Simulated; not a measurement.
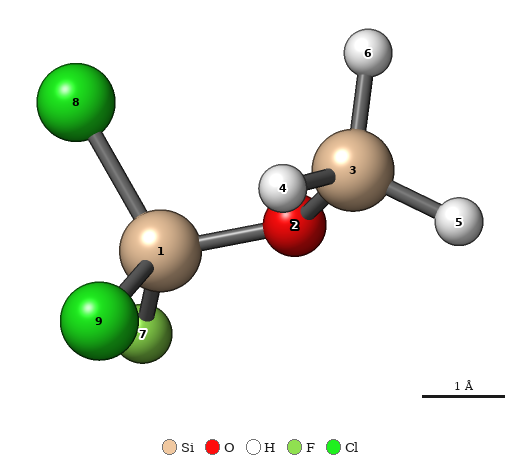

Figure 1. The starting structure (ball-and-stick view, seen at a tilt; atoms are numbered from 1 in the order of the input). Bond lengths as drawn: Cl–Si 2.13 Å, F–Si 1.59 Å, H–Si 1.46 Å and O–Si 1.68 Å.

# Geometry relaxation of Si₂H₃Cl₂OF

The run: geometry relaxation of Si₂H₃Cl₂OF. Method and program: RKS PBE-D4/STO-3G.

It belongs to a series of runs on one base structure; here: start relaxed. Figures and captions count atoms from 1; the log counts them from 0 in places.

### The input
```yaml
crystal:
  periodic: [false, false, false]
  atoms:
    - { symbol: Si, position_ang: [0.0, 0.0, 0.0] }
    - { symbol: O, position_ang: [0.0, 0.0, 1.68] }
    - { symbol: Si, position_ang: [-1.3147, -0.4067, 2.6436] }
    - { symbol: H, position_ang: [-2.239, -1.2403, 1.8804] }
    - { symbol: H, position_ang: [-0.8506, -1.1432, 3.8157] }
    - { symbol: H, position_ang: [-1.9987, 0.8095, 3.0733] }
    - { symbol: F, position_ang: [1.4994, 0.0, -0.5295] }
    - { symbol: Cl, position_ang: [-1.0032, 1.7381, -0.7093] }
    - { symbol: Cl, position_ang: [-1.0032, -1.7381, -0.7093] }
basis:
  gaussian: { orbitals: STO-3G }
hamiltonian:
  xc: pbe
  dispersion: d4
relax:
  f_tol: 0.02
  max_steps: 40
```

Run on 1 thread of Arm Neoverse V1, 24 GiB of memory available, shared host.

Launched with:
```bash
dft run input.yaml --threads 1 --pin off --max-ram 2048MiB --backend cpu --events-out ev --progress --plain --runs-dir out
```

### The program's output
```
The last accepted step is kept in [file] (removed where the run ends without a failure and the disk answers)
Engine: dft, aarch64-unknown-linux-gnu
Functional definition: PBE
  parameter kappa = 0.804
  parameter beta = 0.06672455060314922
  exchange = pbe_x(kappa = kappa, mu = beta*pi^2/3)
  correlation = pbe_c(beta = beta)
644 factors; integrals over basis functions are off by at most 9.2e-6 eV
mean field evaluation 1: about -45064.0024 eV, gradient 4.0e1 eV
mean field evaluation 2: about -45057.5907 eV, gradient 6.4e1 eV
mean field evaluation 4: about -45069.9633 eV, gradient 4.7e0 eV
mean field evaluation 8: about -45070.0030 eV, gradient 1.3e-1 eV
mean field -45070.00307347 eV, -1656.2920634048 hartree, gradient 3.1e-5 eV, S^2 0.000000; 0 other end points of the search recorded, 0 dependent functions left out
the calculation of the forces begins
reference -45070.00309538 eV, -1656.2920642100 hartree; 41, 41 occupied and 8, 8 virtual orbitals, 644 factors
relax step   1: F+E_penalty+E_count = -45070.31428082 eV  Δ(F+E_penalty+E_count) = +0.000e0 eV  max|allowed force component| = 1.652e0 eV/Å  Δτ_max = 0.0000 Å  (23 SCF iters, accepted)
these checks for a lower state are left out or cut short: starts, cluster_reference, orbital_swaps, neighbouring_geometries, increment
644 factors; integrals over basis functions are off by at most 9.7e-6 eV
mean field evaluation 16: about -45070.0756 eV, gradient 2.5e0 eV
mean field -45070.09192065 eV, -1656.2953284782 hartree, gradient 1.7e-5 eV, S^2 0.000000; 0 other end points of the search recorded, 0 dependent functions left out
[... from here on the field's lines of each further geometry are left out, up to the last ...]
relax step   2: F+E_penalty+E_count = -45070.40047881 eV  Δ(F+E_penalty+E_count) = -8.620e-2 eV  max|allowed force component| = 9.162e-1 eV/Å  Δτ_max = 0.0917 Å  (25 SCF iters, accepted)
relax step   3: F+E_penalty+E_count = -45070.43470727 eV  Δ(F+E_penalty+E_count) = -3.423e-2 eV  max|allowed force component| = 1.310e-1 eV/Å  Δτ_max = 0.0660 Å  (25 SCF iters, accepted)
relax step   4: F+E_penalty+E_count = -45070.44004952 eV  Δ(F+E_penalty+E_count) = -5.342e-3 eV  max|allowed force component| = 1.784e-1 eV/Å  Δτ_max = 0.0429 Å  (25 SCF iters, accepted)
relax step   5: F+E_penalty+E_count = -45070.44721830 eV  Δ(F+E_penalty+E_count) = -7.169e-3 eV  max|allowed force component| = 7.314e-2 eV/Å  Δτ_max = 0.0672 Å  (24 SCF iters, accepted)
relax step   6: F+E_penalty+E_count = -45070.45037811 eV  Δ(F+E_penalty+E_count) = -3.160e-3 eV  max|allowed force component| = 2.505e-1 eV/Å  Δτ_max = 0.1951 Å  (25 SCF iters, accepted)
relax step   7: F+E_penalty+E_count = -45070.45526224 eV  Δ(F+E_penalty+E_count) = -4.884e-3 eV  max|allowed force component| = 5.127e-2 eV/Å  Δτ_max = 0.0519 Å  (25 SCF iters, accepted)
relax step   8: F+E_penalty+E_count = -45070.45634022 eV  Δ(F+E_penalty+E_count) = -1.078e-3 eV  max|allowed force component| = 1.454e-2 eV/Å  Δτ_max = 0.0394 Å  (25 SCF iters, accepted)
relax step   9: F+E_penalty+E_count = -45070.45685488 eV  Δ(F+E_penalty+E_count) = -5.147e-4 eV  max|allowed force component| = 7.066e-2 eV/Å  Δτ_max = 0.0743 Å  (24 SCF iters, accepted)
relax step  10: F+E_penalty+E_count = -45070.45724458 eV  Δ(F+E_penalty+E_count) = -3.897e-4 eV  max|allowed force component| = 4.433e-2 eV/Å  Δτ_max = 0.0335 Å  (25 SCF iters, accepted)
relax step  11: F+E_penalty+E_count = -45070.45766010 eV  Δ(F+E_penalty+E_count) = -4.155e-4 eV  max|allowed force component| = 2.530e-2 eV/Å  Δτ_max = 0.0349 Å  (25 SCF iters, accepted)
relax step  12: F+E_penalty+E_count = -45070.45795397 eV  Δ(F+E_penalty+E_count) = -2.939e-4 eV  max|allowed force component| = 2.572e-2 eV/Å  Δτ_max = 0.0468 Å  (24 SCF iters, accepted)
relax step  13: F+E_penalty+E_count = -45070.45807863 eV  Δ(F+E_penalty+E_count) = -1.247e-4 eV  max|allowed force component| = 2.884e-2 eV/Å  Δτ_max = 0.0261 Å  (25 SCF iters, accepted)
relax step  14: F+E_penalty+E_count = -45070.45817960 eV  Δ(F+E_penalty+E_count) = -1.010e-4 eV  max|allowed force component| = 2.563e-2 eV/Å  Δτ_max = 0.0311 Å  (25 SCF iters, accepted)
relax step  15: F+E_penalty+E_count = -45070.45824169 eV  Δ(F+E_penalty+E_count) = -6.210e-5 eV  max|allowed force component| = 2.424e-2 eV/Å  Δτ_max = 0.0245 Å  (25 SCF iters, accepted)
the calculation of the forces begins
reference -45070.14935049 eV, -1656.2974389862 hartree; 41, 41 occupied and 8, 8 virtual orbitals, 645 factors
relax step  16: F+E_penalty+E_count = -45070.45825144 eV  Δ(F+E_penalty+E_count) = -9.747e-6 eV  max|allowed force component| = 1.208e-2 eV/Å  Δτ_max = 0.0115 Å  (20 SCF iters, accepted)
645 factors; integrals over basis functions are off by at most 1.1e-5 eV
mean field evaluation 128: about -45070.1805 eV, gradient 1.0e-1 eV
```

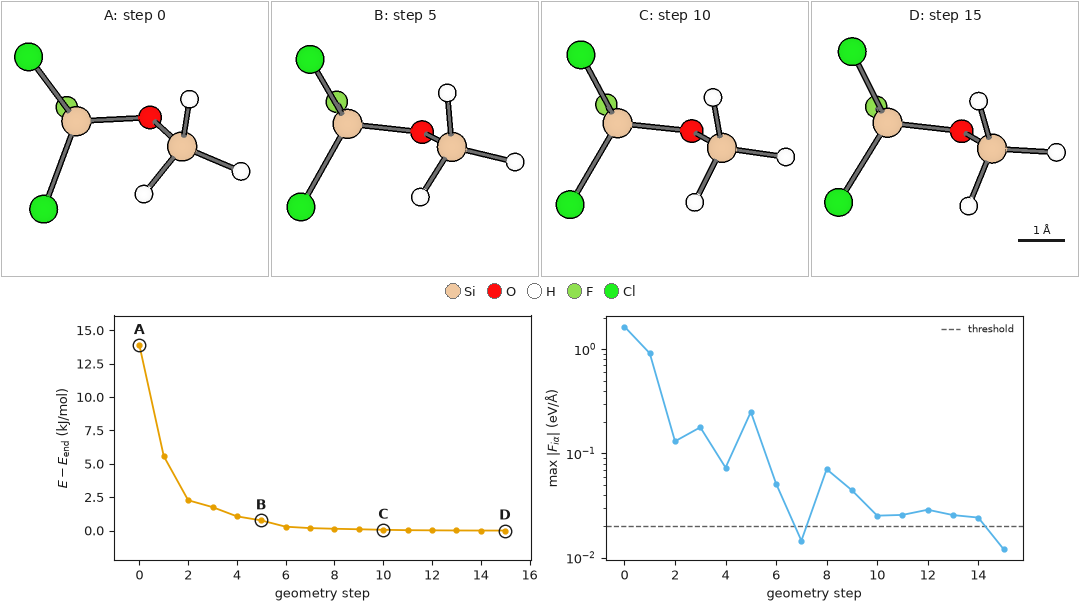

Figure 2. Frames of the relaxation (ball-and-stick view, seen at a tilt) above the curves, on which the letters mark them (the first geometry is step 0 here and step 1 in the log).

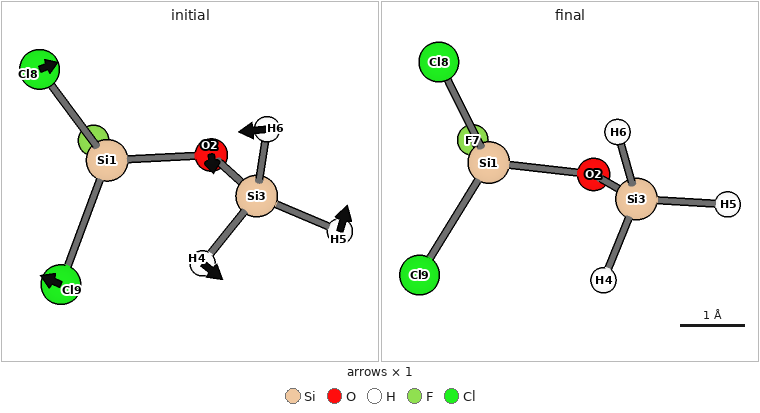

Figure 3. Before (left) and after (right) the relaxation, at one scale (ball-and-stick view, seen at a tilt). The black arrows give the displacements, at true length. Over 15 geometry steps the energy falls by 13.9 kJ/mol. Largest force component: 1.7 eV/Å at the start, 0.012 eV/Å at the end. H6 moves most after the best rigid fit: 0.47 Å. Largest moves by element: H 0.47 Å, Cl 0.37 Å, O 0.35 Å, Si 0.05 Å, F 0.02 Å. Among the contacts that change: O2–Si3 1.680 → 1.735 Å, Si1–F7 1.590 → 1.628 Å, Si1–O2 1.680 → 1.668 Å, Si3–H5 1.460 → 1.455 Å. Among the angles that change: O2–Si3–H5 109.5° → 104.3°, Si1–O2–Si3 125.0° → 120.4°, O2–Si1–Cl8 109.5° → 112.7°. (Atoms are counted from 1 in the order of the input.)

```
mean field -45070.14932899 eV, -1656.2974381958 hartree, gradient 1.2e-5 eV, S^2 0.000000; 1 other end points of the search recorded, 0 dependent functions left out
the calculation of the forces begins
reference -45070.14935049 eV, -1656.2974389862 hartree; 41, 41 occupied and 8, 8 virtual orbitals, 645 factors
Total energy: -45070.45827295 eV, -1656.3087916771 hartree
Atom 0 at    -0.011753    -0.032158     0.033192 Å, force     0.009057     0.000574    -0.012081 eV/Å
Atom 1 at     0.094327    -0.337948     1.669329 Å, force    -0.001646    -0.000120    -0.004745 eV/Å
Atom 2 at    -1.341968    -0.451489     2.635964 Å, force    -0.009131     0.003665     0.004134 eV/Å
Atom 3 at    -2.193563    -1.539344     2.164307 Å, force     0.001813    -0.001837     0.000271 eV/Å
Atom 4 at    -0.850804    -0.725717     3.977568 Å, force     0.001042    -0.002195    -0.000095 eV/Å
Atom 5 at    -2.081607     0.806694     2.604573 Å, force     0.000635     0.000963    -0.000952 eV/Å
Atom 6 at     1.516887     0.005117    -0.526873 Å, force    -0.002626     0.000274     0.000794 eV/Å
Atom 7 at    -0.948593     1.834749    -0.396003 Å, force     0.000360     0.002853     0.006750 eV/Å
Atom 8 at    -1.092925    -1.540603    -1.017156 Å, force     0.000496    -0.004177     0.005925 eV/Å
Dipole moment:     0.204198    -0.117788     0.594894 e Å
```

### Trajectory as extended XYZ (Å, eV, eV/Å), 12 of the 16 frames kept, from step=1 to step=16
```
9
Properties=species:S:1:pos:R:3:forces:R:3 step=1 energy=-45070.31428
Si    0.0000    0.0000    0.0000   -1.6515  -0.0535   1.4697
O     0.0000    0.0000    1.6800    1.4794   0.2788  -1.2611
Si   -1.3147   -0.4067    2.6436   -1.3364  -0.3505   0.4982
H    -2.2390   -1.2403    1.8804   -0.0886  -0.0070   0.1258
H    -0.8506   -1.1432    3.8157    0.1817   0.0970  -0.1054
H    -1.9987    0.8095    3.0733    0.0407   0.0254   0.0170
F     1.4994    0.0000   -0.5295    1.3509   0.0622  -0.3970
Cl   -1.0032    1.7381   -0.7093    0.0149  -0.0007  -0.1143
Cl   -1.0032   -1.7381   -0.7093    0.0089  -0.0518  -0.2328
9
Properties=species:S:1:pos:R:3:forces:R:3 step=2 energy=-45070.40048
Si   -0.0071   -0.0150    0.0188   -0.9162  -0.0428   0.4749
O     0.0159   -0.0349    1.6876    0.8070   0.1018  -0.7266
Si   -1.3364   -0.4062    2.6494   -0.7599  -0.1990   0.4560
H    -2.2947   -1.2411    1.9288    0.0034   0.0235   0.0323
H    -0.8258   -1.1216    3.8129    0.0497   0.0317  -0.0481
H    -1.9837    0.8281    3.0865    0.0335   0.0098  -0.0517
F     1.5073    0.0311   -0.5159    0.7699   0.0104  -0.1437
Cl   -1.0066    1.7131   -0.7254   -0.0417   0.0165  -0.0008
Cl   -0.9789   -1.7341   -0.7977    0.0543   0.0480   0.0077
9
Properties=species:S:1:pos:R:3:forces:R:3 step=4 energy=-45070.44005
Si   -0.0152   -0.0292    0.0214    0.0778   0.0353  -0.1784
O     0.0554   -0.1269    1.6770   -0.0396  -0.0680   0.1425
Si   -1.3513   -0.4089    2.6556    0.0883   0.0474  -0.0532
H    -2.3379   -1.2323    1.9630    0.0090   0.0006  -0.0009
H    -0.8400   -1.0941    3.8344   -0.0259   0.0126   0.0052
H    -1.9392    0.8746    3.0288    0.0078  -0.0131  -0.0221
F     1.5264    0.0764   -0.5047   -0.1186  -0.0315   0.0594
Cl   -1.0630    1.6958   -0.6689   -0.0283  -0.0093   0.0336
Cl   -0.9452   -1.7361   -0.8618    0.0296   0.0260   0.0140
9
Properties=species:S:1:pos:R:3:forces:R:3 step=5 energy=-45070.44722
Si   -0.0136   -0.0352    0.0214    0.0603  -0.0549  -0.0570
O     0.0680   -0.1907    1.6747    0.0224  -0.0153   0.0505
Si   -1.3482   -0.4072    2.6510    0.0204   0.0109  -0.0731
H    -2.3386   -1.2454    1.9823   -0.0003  -0.0003  -0.0019
H    -0.8549   -1.0526    3.8558   -0.0026  -0.0157   0.0651
H    -1.9259    0.8939    2.9706   -0.0027   0.0192  -0.0165
F     1.5237    0.0900   -0.5073   -0.0684  -0.0176   0.0281
Cl   -1.0860    1.6935   -0.6058   -0.0502   0.0516   0.0060
Cl   -0.9345   -1.7270   -0.8979    0.0210   0.0221  -0.0012
9
Properties=species:S:1:pos:R:3:forces:R:3 step=6 energy=-45070.45038
Si   -0.0126   -0.0586    0.0257   -0.0482  -0.0483   0.1304
O     0.1080   -0.3593    1.6687   -0.0920   0.0551  -0.0628
Si   -1.3351   -0.4107    2.6404   -0.0610   0.1516   0.1024
H    -2.3335   -1.2943    2.0397    0.0397   0.0214   0.0362
H    -0.8987   -0.9251    3.9394   -0.0286   0.0724  -0.2069
H    -1.8938    0.9428    2.7845    0.1126  -0.2505  -0.0207
F     1.5122    0.1181   -0.5177   -0.0108   0.0293  -0.0180
Cl   -1.1462    1.7000   -0.4210    0.0794  -0.1039   0.0142
Cl   -0.9104   -1.6937   -1.0148    0.0090   0.0728   0.0253
9
Properties=species:S:1:pos:R:3:forces:R:3 step=8 energy=-45070.45634
Si   -0.0115   -0.0531    0.0299    0.0077  -0.0004   0.0078
O     0.0986   -0.3176    1.6731   -0.0120  -0.0013  -0.0004
Si   -1.3406   -0.4142    2.6391    0.0145  -0.0002   0.0059
H    -2.3147   -1.3224    2.0415   -0.0009  -0.0051  -0.0001
H    -0.8804   -0.9215    3.9229   -0.0009   0.0027  -0.0023
H    -1.9271    0.9133    2.7944   -0.0039   0.0013  -0.0044
F     1.5138    0.0977   -0.5192    0.0063  -0.0005  -0.0006
Cl   -1.1029    1.7150   -0.4502   -0.0037   0.0054  -0.0013
Cl   -0.9451   -1.6777   -0.9866   -0.0071  -0.0019  -0.0044
9
Properties=species:S:1:pos:R:3:forces:R:3 step=9 energy=-45070.45685
Si   -0.0096   -0.0490    0.0324   -0.0290  -0.0197  -0.0378
O     0.0986   -0.3395    1.6704    0.0300   0.0109   0.0180
Si   -1.3387   -0.4237    2.6377   -0.0707   0.0030   0.0404
H    -2.2895   -1.3799    2.0742    0.0296   0.0134   0.0211
H    -0.8734   -0.8636    3.9464   -0.0056   0.0115  -0.0512
H    -1.9625    0.8946    2.7318    0.0251  -0.0352  -0.0021
F     1.5151    0.0785   -0.5235    0.0139   0.0072   0.0098
Cl   -1.0723    1.7439   -0.4208    0.0088   0.0040   0.0007
Cl   -0.9777   -1.6420   -1.0036   -0.0020   0.0049   0.0011
9
Properties=species:S:1:pos:R:3:forces:R:3 step=11 energy=-45070.45766
Si   -0.0111   -0.0438    0.0309   -0.0080   0.0144  -0.0218
O     0.0937   -0.3332    1.6695    0.0101  -0.0033   0.0077
Si   -1.3426   -0.4327    2.6379   -0.0202  -0.0106   0.0068
H    -2.2620   -1.4352    2.1036    0.0253   0.0247   0.0133
H    -0.8604   -0.8234    3.9548   -0.0096   0.0069  -0.0193
H    -2.0035    0.8685    2.6962    0.0055  -0.0203  -0.0004
F     1.5166    0.0552   -0.5244   -0.0038  -0.0052   0.0123
Cl   -1.0266    1.7785   -0.4177    0.0032  -0.0192  -0.0002
Cl   -1.0140   -1.6147   -1.0060   -0.0024   0.0126   0.0016
9
Properties=species:S:1:pos:R:3:forces:R:3 step=12 energy=-45070.45795
Si   -0.0107   -0.0388    0.0308    0.0012   0.0172  -0.0192
O     0.0926   -0.3287    1.6695    0.0038  -0.0061   0.0078
Si   -1.3430   -0.4392    2.6380   -0.0135  -0.0041  -0.0029
H    -2.2390   -1.4717    2.1216    0.0225   0.0232   0.0112
H    -0.8540   -0.7948    3.9621   -0.0105   0.0070  -0.0162
H    -2.0332    0.8478    2.6703    0.0087  -0.0219   0.0007
F     1.5191    0.0358   -0.5241   -0.0257  -0.0030   0.0129
Cl   -0.9986    1.7991   -0.4169    0.0100  -0.0204   0.0035
Cl   -1.0432   -1.5902   -1.0065    0.0035   0.0082   0.0021
9
Properties=species:S:1:pos:R:3:forces:R:3 step=13 energy=-45070.45808
Si   -0.0116   -0.0365    0.0313    0.0177   0.0120  -0.0266
O     0.0924   -0.3286    1.6695    0.0024  -0.0061   0.0082
Si   -1.3427   -0.4428    2.6378   -0.0167   0.0024   0.0055
H    -2.2255   -1.4914    2.1322    0.0169   0.0173   0.0096
H    -0.8520   -0.7768    3.9670   -0.0091   0.0048  -0.0182
H    -2.0484    0.8361    2.6545    0.0102  -0.0213  -0.0010
F     1.5186    0.0259   -0.5243   -0.0288  -0.0018   0.0123
Cl   -0.9829    1.8101   -0.4142    0.0050  -0.0135   0.0050
Cl   -1.0578   -1.5767   -1.0089    0.0024   0.0062   0.0051
9
Properties=species:S:1:pos:R:3:forces:R:3 step=15 energy=-45070.45824
Si   -0.0125   -0.0322    0.0320    0.0242  -0.0057  -0.0072
O     0.0934   -0.3348    1.6685    0.0007  -0.0010   0.0022
Si   -1.3422   -0.4497    2.6357   -0.0164   0.0016   0.0102
H    -2.1984   -1.5317    2.1573    0.0071   0.0085   0.0049
H    -0.8502   -0.7355    3.9751   -0.0050   0.0028  -0.0111
H    -2.0770    0.8122    2.6132    0.0075  -0.0127   0.0006
F     1.5171    0.0079   -0.5263   -0.0159   0.0018  -0.0001
Cl   -0.9531    1.8327   -0.3978   -0.0024  -0.0022  -0.0012
Cl   -1.0871   -1.5495   -1.0129    0.0001   0.0071   0.0017
9
Properties=species:S:1:pos:R:3:forces:R:3 step=16 energy=-45070.45825
Si   -0.0118   -0.0322    0.0332    0.0091   0.0006  -0.0121
O     0.0943   -0.3379    1.6693   -0.0016  -0.0001  -0.0047
Si   -1.3420   -0.4515    2.6360   -0.0091   0.0037   0.0041
H    -2.1936   -1.5393    2.1643    0.0018  -0.0018   0.0003
H    -0.8508   -0.7257    3.9776    0.0010  -0.0022  -0.0001
H    -2.0816    0.8067    2.6046    0.0006   0.0010  -0.0010
F     1.5169    0.0051   -0.5269   -0.0026   0.0003   0.0008
Cl   -0.9486    1.8347   -0.3960    0.0004   0.0029   0.0067
Cl   -1.0929   -1.5406   -1.0172    0.0005  -0.0042   0.0059
```

### Results in brief

```json
{"quantity": "outcome", "value": "converged"}
{"quantity": "total energy", "value": "−45070.4583 eV"}
{"quantity": "mean-field energy", "value": "−45070.1494 eV"}
{"quantity": "largest force (length of the vector) at the end", "value": "0.015 eV/Å"}
{"quantity": "wall time", "value": "54 s"}
{"quantity": "peak memory", "value": "0.15 GiB"}
```
